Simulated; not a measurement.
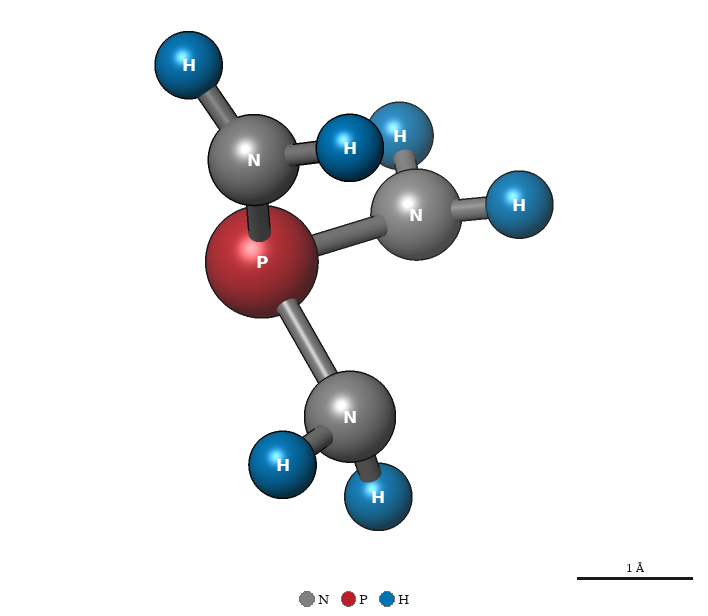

The structure as it stands in the input.

The calculation was set up as follows.

```yaml
crystal:
  periodic: [false, false, false]
  atoms:
    - {symbol: N, position_ang: [-1.050694, -0.105434, -1.107090]}
    - {symbol: P, position_ang: [0.554699, -0.081684, -0.572075]}
    - {symbol: N, position_ang: [0.285368, -1.253242, 0.665176]}
    - {symbol: N, position_ang: [0.834407, 1.180080, 0.520610]}
    - {symbol: H, position_ang: [-1.236317, 0.364694, -1.978303]}
    - {symbol: H, position_ang: [-1.795864, 0.001833, -0.430489]}
    - {symbol: H, position_ang: [1.112221, -1.386693, 1.232943]}
    - {symbol: H, position_ang: [0.003661, -2.143416, 0.275204]}
    - {symbol: H, position_ang: [0.168390, 1.341731, 1.265511]}
    - {symbol: H, position_ang: [1.207126, 2.031030, 0.131413]}
basis:
  gaussian: {orbitals: def2-SVP}
magnetization: {spin_polarized: true, initial_magnetization: 0}
hamiltonian: {xc: {name: BLYP}, dispersion: d3bj}
md: {timestep: 1 fs, n_steps: 20, ensemble: nvt_langevin, temperature: 700, initial_velocities: maxwell_boltzmann, friction: 0.01, seed: 827}
```

It was started with:

```sh
dft run in.yaml --threads 2 --pin off --events-out ev --progress --plain --max-ram 4352MiB
```

What the program printed (its end):

```
mean field -13848.49044485 eV, -508.9226370042 hartree, gradient 2.3e-5 eV, S^2 0.000000; 1 other end points of the search recorded, 0 dependent functions left out
the calculation of the forces begins
reference -13848.49076968 eV, -508.9226489417 hartree; 21, 21 occupied and 69, 69 virtual orbitals, 1071 factors
md step    20: t =    20.00 fs  T =   392.2 K  F+E_penalty+E_count = -13848.91223865 eV  E_kin = 0.506920 eV  (32 SCF iters, 3 dispersion substeps)
Total energy: -13848.91256349 eV, -508.9381495780 hartree
Atom 0 at    -1.030698    -0.128417    -1.259371 Å, force     0.798966    -0.333863     0.534353 eV/Å
Atom 1 at     0.627576    -0.132101    -0.553056 Å, force    -1.026097     0.510201     0.811030 eV/Å
Atom 2 at     0.227303    -1.251336     0.767028 Å, force    -1.004365     2.214017    -0.635434 eV/Å
Atom 3 at     0.797071     1.220714     0.548698 Å, force    -0.449752    -1.421874     0.243421 eV/Å
Atom 4 at    -1.156100     0.431933    -2.103836 Å, force     0.327199     0.113854    -0.347067 eV/Å
Atom 5 at    -1.802113     0.109171    -0.626035 Å, force    -0.002574    -0.086746     0.365142 eV/Å
Atom 6 at     0.689290    -1.276631     1.643828 Å, force     1.177522     1.027905     1.306581 eV/Å
Atom 7 at     0.222528    -2.188637     0.538440 Å, force    -0.403627    -3.002232    -1.488761 eV/Å
Atom 8 at     0.277105     1.347268     1.428682 Å, force    -0.098305    -0.164706    -0.291528 eV/Å
Atom 9 at     1.277413     2.033550     0.247428 Å, force     0.681032     1.143444    -0.497737 eV/Å
Dipole moment:    -0.006500     0.217775     0.227875 e Å
```

The calculation finished and met its thresholds.

Timing: the calculation behind this (10 atoms in its input) took 41 s of wall time on 2 threads of Arm Neoverse V2. The host was shared, so the time is rough. The program was a development build.
